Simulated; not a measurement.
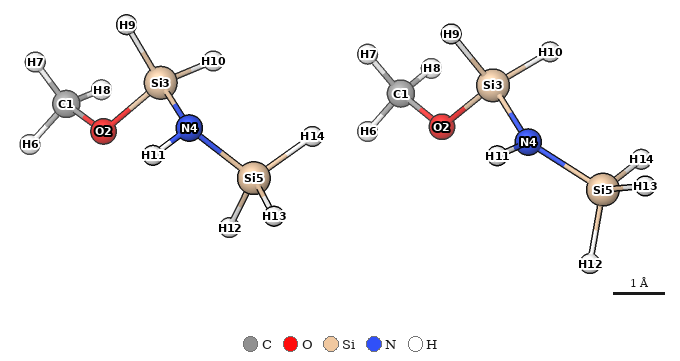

Two geometries of CH9NOSi2 (coarse preliminary run), drawn at one scale. One is the start of a relaxation, the other its converged end. Style: ball-and-stick. Shown from a free direction.

The calculation used RKS PBE-D4/def2-SVP. Set-up: force threshold 0.03 eV/Å; at most 200 steps.

**Which one is relaxed?**

The right one is the relaxed one. The start comes from a force field. The largest move after the best rigid fit is that of H12, 1.23 Å. Largest moves by element: H 1.23 Å, O 0.33 Å, N 0.33 Å, C 0.32 Å, Si 0.32 Å. Near-neighbour distances that change, for instance: Si3–Si5 2.757 → 3.139 Å, N4–Si5 1.682 → 1.757 Å, Si3–N4 1.672 → 1.736 Å, Si3–H9 1.449 → 1.508 Å. Bond angles that change, for instance: Si3–N4–Si5 110.6° → 127.9°, N4–Si3–H10 114.3° → 107.8°, Si5–N4–H11 110.1° → 115.9°. The energy falls by 0.820 eV in 15 accepted moves (16 points after the start). Largest force component: 2.6 eV/Å at the start, 0.013 eV/Å at the end. The line search rejected the trial step at point 10 of the run, counted from 0. The forces were under the threshold at step 9 (counted from 0), but the run went on from there. The run took 42 s on 4 threads of Arm Neoverse N1 (shared host).
